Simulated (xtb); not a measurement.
# C3H6BCl (SMILES ClBC1CC1): GFN0-xTB

What is the electronic atomisation energy of C3H6BCl at GFN0-xTB? 

Program for the calculation: xtb 6.7.1.

7 further runs of the same task are left out: 7 set aside as unsound or not needed.

**1. The system as given**

C3H6BCl: 11 atoms, total charge 0, spin state singlet. SMILES: `ClBC1CC1`. The shape is that of a GFN2-xTB optimisation. This is one conformer, not always the lowest.

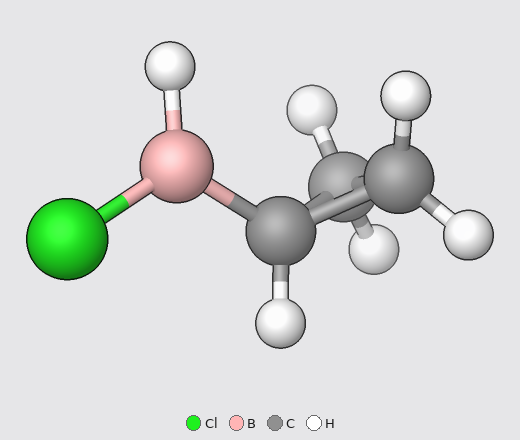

The structure, seen from a chosen angle (chlorine green, boron pink, carbon grey, hydrogen white).

**2. Energy and forces at GFN0-xTB**

The input, geom.xyz:

```xyz
11

Cl    -1.76728000     1.17358000     2.26418000
B     -1.22216000     0.76044000     0.70892000
C      0.09542000    -0.02810000     0.54012000
C      0.23973000    -1.03387000    -0.59375000
C      0.99155000     0.23763000    -0.66221000
H     -1.87192000     1.09138000    -0.21132000
H      0.63839000    -0.30027000     1.43953000
H     -0.60438000    -1.16829000    -1.25217000
H      0.77400000    -1.94557000    -0.37451000
H      2.05696000     0.22519000    -0.49106000
H      0.66968000     0.98789000    -1.36773000
```

Started as:

```
xtb geom.xyz --gfn 0 --grad > out.txt 2> xtb.err
```

Standard output:

```text
* xtb version 6.7.1
[...]
          :  # basis functions                  38          :
[...]
          :  # electrons                        28          :
[...]
 Zeroth order Hamiltonian       ...        0 min,  0.000 sec ( 12.082%)
[...]
         ::                     SUMMARY                     ::
         :::::::::::::::::::::::::::::::::::::::::::::::::::::
         :: total energy             -15.284465828315 Eh    ::
         :: gradient norm              0.022593686400 Eh/a0 ::
         :: HOMO-LUMO gap              5.042999337393 eV    ::
         ::.................................................::
         :: H0 energy                -15.440142952134 Eh    ::
         :: repulsion energy           0.190943817996 Eh    ::
         :: electrostat energy        -0.020399567810 Eh    ::
         :: -> Gsolv                   0.000000000000 Eh    ::
         ::    -> Gsasa                0.000000000000 Eh    ::
         ::    -> Gshift               0.000000000000 Eh    ::
         :: dispersion energy         -0.002749141710 Eh    ::
         :: short-range corr.         -0.012117984657 Eh    ::
         :: add. restraining           0.000000000000 Eh    ::
         :: total charge               0.000000000000 e     ::
         :::::::::::::::::::::::::::::::::::::::::::::::::::::
[...]
        14        2.0000           -0.4304956             -11.7144 (HOMO)
        15                         -0.2451688              -6.6714 (LUMO)
[...]
     #   Z          covCN         q      C6AA      α(0)
     1  17 Cl       0.835    -0.213   103.787    15.573
     2   5 B        2.665    -0.038    38.003    10.097
     3   6 C        3.789     0.033    22.428     6.827
     4   6 C        3.805    -0.194    27.193     7.514
     5   6 C        3.805    -0.194    27.191     7.514
     6   1 H        0.938     0.096     1.822     2.111
     7   1 H        0.925     0.082     1.959     2.188
     8   1 H        0.926     0.109     1.707     2.043
     9   1 H        0.926     0.105     1.737     2.061
    10   1 H        0.926     0.105     1.737     2.061
    11   1 H        0.926     0.109     1.706     2.043
[...]
          | TOTAL ENERGY              -15.284465828315 Eh   |
          | GRADIENT NORM               0.022593686400 Eh/α |
          | HOMO-LUMO GAP               5.042999337393 eV   |
           -------------------------------------------------
[...]
```

Standard error:

```text
normal termination of xtb
```

Wall time 0.038 s (1 thread of Intel Xeon Platinum 8488C (Sapphire Rapids), shared host).

**3. The B atom: the energy at GFN0-xTB**

The input, .CHRG:

```
0
```

The input, .UHF:

```
1
```

The input, start.xyz:

```xyz
1

B      0.00000     0.00000     0.00000
```

Run the same way, it converges to -1.11287 Eh (log not shown).

**4. The C atom: the energy at GFN0-xTB**

The input, mol.xyz:

```xyz
1

C      0.000000     0.000000     0.000000
```

Run the same way, it converges to -1.87986 Eh (log not shown).

**5. The Cl atom: the energy at GFN0-xTB**

The input, struc.tmol:

```
$coord
      0.000000000000      0.000000000000      0.000000000000  cl
$end
```

Run the same way, it converges to -4.20497 Eh (log not shown).

**6. The H atom: the energy at GFN0-xTB**

The input, coord:

```
$coord
      0.000000000000      0.000000000000      0.000000000000  h
$end
```

Run the same way, it converges to -0.43814 Eh (log not shown).

**7. Results**

Level: GFN0-xTB.

| quantity | value |
| --- | --- |
| molecule: total energy | -15.28447 Eh |
| molecule: dipole moment | 1.66 D |
| molecule: HOMO energy | -11.71 eV |
| molecule: LUMO energy | -6.67 eV |
| molecule: HOMO–LUMO gap | 5.04 eV |
| molecule: dispersion energy | -7.22 kJ/mol |
| molecule: largest force on an atom | 0.763 eV/Å |
| molecule: mean polarisability (D4 model) | 60.0 bohr³ |
| B atom: total energy | -1.11287 Eh |
| B atom: dipole moment | 0.00 D |
| B atom: HOMO energy (partly filled) | -7.18 eV |
| B atom: LUMO energy | -7.18 eV |
| B atom: mean polarisability (D4 model) | 22.1 bohr³ |
| C atom: total energy | -1.87986 Eh |
| C atom: dipole moment | 0.00 D |
| C atom: HOMO energy (partly filled) | -9.80 eV |
| C atom: LUMO energy | -9.80 eV |
| C atom: mean polarisability (D4 model) | 12.3 bohr³ |
| Cl atom: total energy | -4.20497 Eh |
| Cl atom: dipole moment | 0.00 D |
| Cl atom: HOMO energy (partly filled) | -12.37 eV |
| Cl atom: LUMO energy | -1.90 eV |
| Cl atom: mean polarisability (D4 model) | 14.7 bohr³ |
| H atom: total energy | -0.43814 Eh |
| H atom: dipole moment | 0.00 D |
| H atom: HOMO energy (partly filled) | -11.92 eV |
| electronic atomisation energy | 46.210 eV |

The method runs without spin polarisation, so open shells lack the exchange term that lowers high spin: such energies come out too high. The largest force (molecule) is 0.76 eV/Å: the shape isn't a stationary point for this species at this level. Taking the molecule apart into free atoms costs 46.21 eV (1066 kcal/mol), before zero-point energy and without spin-orbit coupling. Tight-binding and semi-empirical models aren't fitted to free atoms, so this value can be far from the true one.
